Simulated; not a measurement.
**Run report: C₂H₉AlS, geometry relaxation (part 1 of 2)**

The run: geometry relaxation of C₂H₉AlS. Method and program: RKS LDA/def2-SVP.

The input holds or restrains some coordinates. It belongs to a series of runs on one base structure; here: pulled along the bonds that form and break, towards end B. Figures and captions count atoms from 1; the log counts them from 0 in places.

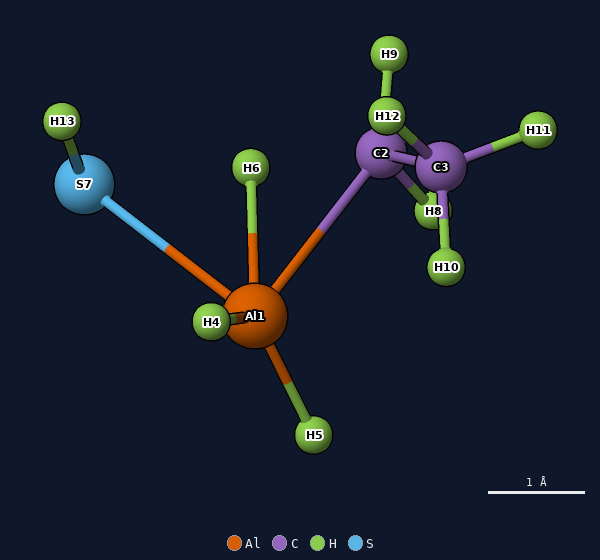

**Figure 1.** The input geometry (ball-and-stick view, seen at a tilt; atoms are numbered from 1 in the order of the input). Sticks mark near contacts. Bond lengths as drawn: Al–C 2.29 Å, Al–H 1.54 to 1.83 Å, Al–S 2.64 Å, C–C 1.53 Å, C–H 1.09 to 1.10 Å and H–S 1.34 Å.

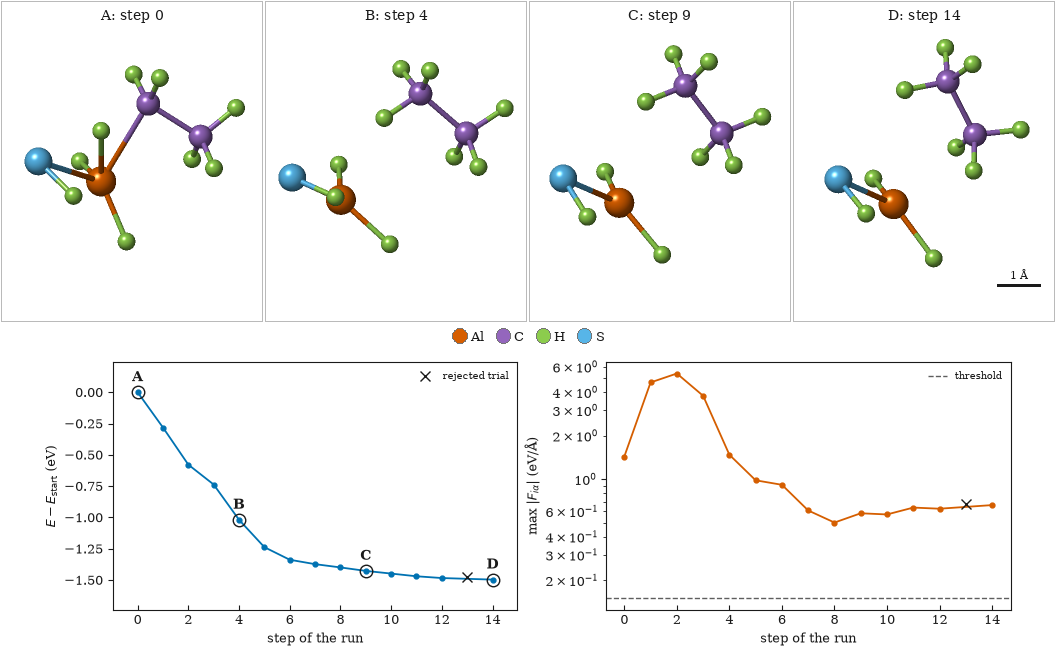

**Figure 2.** Frames of the restrained relaxation (ball-and-stick view, seen at a tilt) above the curves, on which the letters mark them (the first geometry is step 0 here and step 1 in the log).

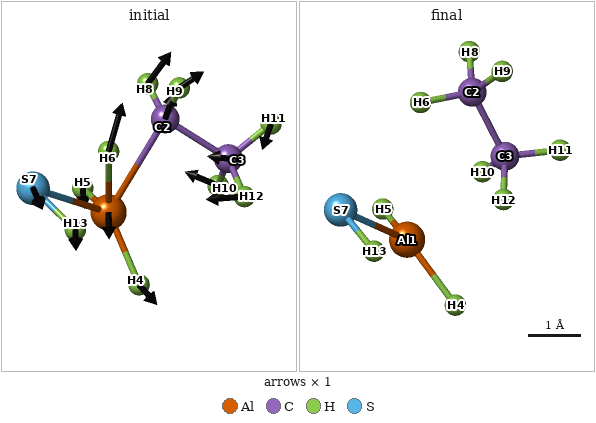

**Figure 3.** Before (left) and after (right) the restrained relaxation, at one scale (ball-and-stick view, seen at a tilt). The black arrows give the displacements, at true length. The largest move after the best rigid fit is that of H6, 1.00 Å. By element the largest moves are H 1.00 Å, S 0.58 Å, C 0.56 Å, Al 0.54 Å. Among the contacts that change: Al1–H6 1.833 → 2.978 Å, Al1–C2 2.293 → 3.277 Å, Al1–S7 2.636 → 2.243 Å, C2–H6 1.396 → 1.093 Å. Bonds break: Al1–C2 (2.29 → 3.28 Å). Among the angles that change: H4–Al1–S7 107.8° → 118.0°, Al1–S7–H13 86.9° → 94.1°, H10–C3–H11 107.2° → 101.9°. Over 14 geometry steps the energy falls by 1.496 eV. Largest force component: 1.4 eV/Å at the start, 0.66 eV/Å at the end. The line search rejected the trial step at point 13 (counted from 0) and went back. (Atoms are counted from 1 in the order of the input.)

The input and output of the run follow.

Input
```yaml
crystal:
  periodic: [false, false, false]
  atoms:
    - { symbol: Al, position_ang: [-1.2457, 0.5952, -0.1166] }
    - { symbol: C, position_ang: [0.603, -0.7246, -0.429] }
    - { symbol: C, position_ang: [0.4675, -0.9324, 1.0832] }
    - { symbol: H, position_ang: [-1.3933, 1.4563, 1.1536] }
    - { symbol: H, position_ang: [-2.4143, -0.3017, -0.5635] }
    - { symbol: H, position_ang: [0.3361, 0.5025, -1.0386] }
    - { symbol: S, position_ang: [0.018, 2.0379, -1.9252] }
    - { symbol: H, position_ang: [0.0711, -1.5161, -0.9705] }
    - { symbol: H, position_ang: [1.6546, -0.7998, -0.7055] }
    - { symbol: H, position_ang: [-0.5884, -0.9913, 1.3875] }
    - { symbol: H, position_ang: [0.9438, -1.8651, 1.3878] }
    - { symbol: H, position_ang: [0.9279, -0.117, 1.6431] }
    - { symbol: H, position_ang: [0.6198, 2.6561, -0.9063] }
basis:
  gaussian: { orbitals: def2-SVP }
hamiltonian:
  xc: lda
relax:
  f_tol: 0.15
  max_steps: 25
  restrain:
    - { distance: [0, 6], at: 2.26, k: 30.0 }
    - { distance: [5, 1], at: 1.07, k: 30.0 }
    - { distance: [0, 1], at: 3.27, k: 30.0 }
    - { distance: [5, 6], at: 2.66, k: 30.0 }
```

Launch command:
```bash
dft run input.yaml --threads 2 --pin off --max-ram 3072MiB --backend cpu --events-out ev --progress --plain --runs-dir out
```

Log
```
The last accepted step is kept in [file] (removed where the run ends without a failure and the disk answers)
Engine: dft, aarch64-unknown-linux-gnu
Functional definition: SPW92
  exchange = slater_x
  correlation = pw_c
1236 factors; their error is unknown
mean field evaluation 1: about -19547.3556 eV, gradient 6.1e1 eV
mean field evaluation 2: about -19529.8023 eV, gradient 9.8e1 eV
mean field evaluation 4: about -19556.9301 eV, gradient 8.4e0 eV
mean field evaluation 8: about -19557.1527 eV, gradient 3.3e-1 eV
mean field evaluation 16: about -19557.0926 eV, gradient 6.8e-4 eV
mean field -19557.09263426 eV, -718.7098980355 hartree, gradient 3.3e-5 eV, S^2 0.000000; 0 other end points of the search recorded, 0 dependent functions left out
the calculation of the forces begins
reference -19557.09267247 eV, -718.7098994399 hartree; 25, 25 occupied and 84, 84 virtual orbitals, 1236 factors
relax step   1: F+E_penalty+E_count = -19557.09263426 eV  Δ(F+E_penalty+E_count) = +0.000e0 eV  max|allowed force component| = 1.436e0 eV/Å  E_restraint = 29.09864638 eV  max|allowed force component, restraints' pulls added| = 3.199e1 eV/Å  Δτ_max = 0.0000 Å  (28 SCF iters, accepted)
  distance Al 0 - S 6 = 2.6362 Å
  distance H 5 - C 1 = 1.3959 Å
  distance Al 0 - C 1 = 2.2928 Å
  distance H 5 - S 6 = 1.8013 Å
these checks for a lower state are left out or cut short: starts, cluster_reference, orbital_swaps, neighbouring_geometries, increment
1236 factors; their error is unknown
mean field -19557.37434651 eV, -718.7202507699 hartree, gradient 1.7e-5 eV, S^2 0.000000; 0 other end points of the search recorded, 0 dependent functions left out
[... from here on the field's lines of each further geometry are left out, up to the last ...]
relax step   2: F+E_penalty+E_count = -19557.37434651 eV  Δ(F+E_penalty+E_count) = -2.817e-1 eV  max|allowed force component| = 4.675e0 eV/Å  E_restraint = 14.41552642 eV  max|allowed force component, restraints' pulls added| = 2.157e1 eV/Å  Δτ_max = 0.1991 Å  (33 SCF iters, accepted)
relax step   3: F+E_penalty+E_count = -19557.67089246 eV  Δ(F+E_penalty+E_count) = -2.965e-1 eV  max|allowed force component| = 5.392e0 eV/Å  E_restraint = 5.45736058 eV  max|allowed force component, restraints' pulls added| = 1.217e1 eV/Å  Δτ_max = 0.1949 Å  (33 SCF iters, accepted)
relax step   4: F+E_penalty+E_count = -19557.82970071 eV  Δ(F+E_penalty+E_count) = -1.588e-1 eV  max|allowed force component| = 3.781e0 eV/Å  E_restraint = 1.13097136 eV  max|allowed force component, restraints' pulls added| = 5.340e0 eV/Å  Δτ_max = 0.1948 Å  (29 SCF iters, accepted)
relax step   5: F+E_penalty+E_count = -19558.11125429 eV  Δ(F+E_penalty+E_count) = -2.816e-1 eV  max|allowed force component| = 1.477e0 eV/Å  E_restraint = 0.02643425 eV  max|allowed force component, restraints' pulls added| = 1.250e0 eV/Å  Δτ_max = 0.1944 Å  (28 SCF iters, accepted)
relax step   6: F+E_penalty+E_count = -19558.32996954 eV  Δ(F+E_penalty+E_count) = -2.187e-1 eV  max|allowed force component| = 9.835e-1 eV/Å  E_restraint = 0.02033639 eV  max|allowed force component, restraints' pulls added| = 7.027e-1 eV/Å  Δτ_max = 0.2000 Å  (28 SCF iters, accepted)
relax step   7: F+E_penalty+E_count = -19558.43048709 eV  Δ(F+E_penalty+E_count) = -1.005e-1 eV  max|allowed force component| = 9.155e-1 eV/Å  E_restraint = 0.02139218 eV  max|allowed force component, restraints' pulls added| = 6.749e-1 eV/Å  Δτ_max = 0.1979 Å  (27 SCF iters, accepted)
relax step   8: F+E_penalty+E_count = -19558.46569236 eV  Δ(F+E_penalty+E_count) = -3.521e-2 eV  max|allowed force component| = 6.082e-1 eV/Å  E_restraint = 0.01766766 eV  max|allowed force component, restraints' pulls added| = 1.205e-1 eV/Å  Δτ_max = 0.1999 Å  (27 SCF iters, accepted)
relax step   9: F+E_penalty+E_count = -19558.49180661 eV  Δ(F+E_penalty+E_count) = -2.611e-2 eV  max|allowed force component| = 5.017e-1 eV/Å  E_restraint = 0.02646556 eV  max|allowed force component, restraints' pulls added| = 3.678e-1 eV/Å  Δτ_max = 0.1781 Å  (27 SCF iters, accepted)
relax step  10: F+E_penalty+E_count = -19558.51968047 eV  Δ(F+E_penalty+E_count) = -2.787e-2 eV  max|allowed force component| = 5.816e-1 eV/Å  E_restraint = 0.03502854 eV  max|allowed force component, restraints' pulls added| = 6.395e-1 eV/Å  Δτ_max = 0.1782 Å  (27 SCF iters, accepted)
relax step  11: F+E_penalty+E_count = -19558.54089930 eV  Δ(F+E_penalty+E_count) = -2.122e-2 eV  max|allowed force component| = 5.709e-1 eV/Å  E_restraint = 0.01799167 eV  max|allowed force component, restraints' pulls added| = 3.581e-1 eV/Å  Δτ_max = 0.1161 Å  (28 SCF iters, accepted)
relax step  12: F+E_penalty+E_count = -19558.56251064 eV  Δ(F+E_penalty+E_count) = -2.161e-2 eV  max|allowed force component| = 6.369e-1 eV/Å  E_restraint = 0.01379298 eV  max|allowed force component, restraints' pulls added| = 2.189e-1 eV/Å  Δτ_max = 0.1911 Å  (27 SCF iters, accepted)
relax step  13: F+E_penalty+E_count = -19558.57658487 eV  Δ(F+E_penalty+E_count) = -1.407e-2 eV  max|allowed force component| = 6.255e-1 eV/Å  E_restraint = 0.01484598 eV  max|allowed force component, restraints' pulls added| = 3.427e-1 eV/Å  Δτ_max = 0.1983 Å  (27 SCF iters, accepted)
relax step  14: F+E_penalty+E_count = -19558.56626646 eV  Δ(F+E_penalty+E_count) = +1.032e-2 eV  max|allowed force component| = 6.771e-1 eV/Å  E_restraint = 0.01291031 eV  max|allowed force component, restraints' pulls added| = 2.846e-1 eV/Å  Δτ_max = 0.2000 Å  (27 SCF iters, rejected (line search))
the calculation of the forces begins
reference -19558.58912178 eV, -718.7648929374 hartree; 25, 25 occupied and 84, 84 virtual orbitals, 1236 factors
relax step  15: F+E_penalty+E_count = -19558.58908321 eV  Δ(F+E_penalty+E_count) = -1.250e-2 eV  max|allowed force component| = 6.626e-1 eV/Å  E_restraint = 0.01310150 eV  max|allowed force component, restraints' pulls added| = 7.372e-2 eV/Å  Δτ_max = 0.0975 Å  (27 SCF iters, accepted)
  distance Al 0 - S 6 = 2.2431 Å
  distance H 5 - C 1 = 1.0932 Å
  distance Al 0 - C 1 = 3.2769 Å
  distance H 5 - S 6 = 2.6605 Å
1236 factors; their error is unknown
mean field evaluation 128: about -19558.6485 eV, gradient 2.1e-1 eV
mean field -19558.58908321 eV, -718.7648915203 hartree, gradient 1.2e-5 eV, S^2 0.000000; 1 other end points of the search recorded, 0 dependent functions left out
the calculation of the forces begins
reference -19558.58912178 eV, -718.7648929374 hartree; 25, 25 occupied and 84, 84 virtual orbitals, 1236 factors
Total energy: -19558.58912178 eV, -718.7648929374 hartree
Atom 0 at    -1.408714     1.002829     0.143245 Å, force     0.112390     0.413835    -0.275664 eV/Å
Atom 1 at     0.984149    -1.120096    -0.567920 Å, force     0.292157    -0.662619     0.396667 eV/Å
Atom 2 at     0.330630    -0.751414     0.736605 Å, force     0.018915    -0.048337     0.073725 eV/Å
Atom 3 at    -1.368528     1.661957     1.598174 Å, force    -0.032047     0.018520    -0.002442 eV/Å
Atom 4 at    -2.524032    -0.025038    -0.356511 Å, force    -0.012653     0.000064    -0.023545 eV/Å
Atom 5 at     0.778672    -0.371945    -1.338097 Å, force    -0.113315     0.425496    -0.456832 eV/Å
Atom 6 at    -0.318343     2.045203    -1.516874 Å, force    -0.236895    -0.187177     0.376897 eV/Å
Atom 7 at     0.634274    -2.110104    -0.932912 Å, force     0.028923     0.040690     0.011954 eV/Å
Atom 8 at     2.088538    -1.179712    -0.453523 Å, force    -0.046302     0.008860    -0.013827 eV/Å
Atom 9 at    -0.784501    -0.905217     0.704251 Å, force     0.038230     0.005984    -0.021188 eV/Å
Atom 10 at     0.628072    -1.403429     1.590570 Å, force    -0.012805     0.068527    -0.046633 eV/Å
Atom 11 at     0.586097     0.285082     1.068972 Å, force    -0.003170    -0.045376    -0.004216 eV/Å
Atom 12 at     0.373786     2.871884    -0.675981 Å, force    -0.033426    -0.038467    -0.014896 eV/Å
Dipole moment:     0.359428    -0.310185     0.333817 e Å
```

Trajectory as extended XYZ (Å, eV, eV/Å), 15 frames, from step=1 to step=15
```
13
Properties=species:S:1:pos:R:3:forces:R:3 step=1 energy=-19557.09263
Al   -1.2457    0.5952   -0.1166    1.1803   0.8466  -1.3907
C     0.6030   -0.7246   -0.4290   -1.2868   1.0527   0.7371
C     0.4675   -0.9324    1.0832    0.0201   0.2194  -1.0461
H    -1.3933    1.4563    1.1536    0.2549   0.3923   0.6716
H    -2.4143   -0.3017   -0.5635   -0.4025  -0.5789  -0.4017
H     0.3361    0.5025   -1.0386    0.9557  -1.4364   0.3694
S     0.0180    2.0379   -1.9252   -1.3365  -0.6133   0.0690
H     0.0711   -1.5161   -0.9705   -0.2457  -0.3388  -0.3698
H     1.6546   -0.7998   -0.7055    0.5884   0.3786  -0.3750
H    -0.5884   -0.9913    1.3875   -0.5283  -0.1800   0.4232
H     0.9438   -1.8651    1.3878    0.1905  -0.6362   0.3004
H     0.9279   -0.1170    1.6431    0.2553   0.4723   0.4139
H     0.6198    2.6561   -0.9063    0.3545   0.4217   0.5987
13
Properties=species:S:1:pos:R:3:forces:R:3 step=2 energy=-19557.37435
Al   -1.3393    0.7497   -0.1688    1.2421   0.7823  -2.1305
C     0.6973   -0.7830   -0.4481   -4.6752   1.8141   1.5010
C     0.4713   -0.9322    1.0736    0.3956   0.0962  -1.0234
H    -1.3929    1.4654    1.1649    0.1801   0.5553   1.0737
H    -2.4182   -0.3044   -0.5671   -0.1620  -0.3734  -0.3104
H     0.3775    0.3311   -0.9461    0.8369  -1.7841   0.6477
S    -0.0620    2.1152   -1.9348   -1.4310  -0.6496   0.7112
H     0.0742   -1.5218   -0.9762    0.1849  -0.3145  -0.3786
H     1.6881   -0.8029   -0.7168    3.1855  -0.1707  -0.9012
H    -0.5908   -0.9920    1.3874   -0.2499  -0.0624  -0.0523
H     0.9442   -1.8689    1.3915    0.0939  -0.4228   0.3359
H     0.9295   -0.1144    1.6448    0.2061   0.3087   0.2408
H     0.6211    2.6583   -0.9042    0.1929   0.2210   0.2857
```

Run time: the LDA/def2-SVP relaxation behind this (13 atoms in its input) took 25 s on 2 threads of Arm Neoverse V1, with a peak memory of 0.14 GiB. The host was shared, so the time is rough. The program was a development build.
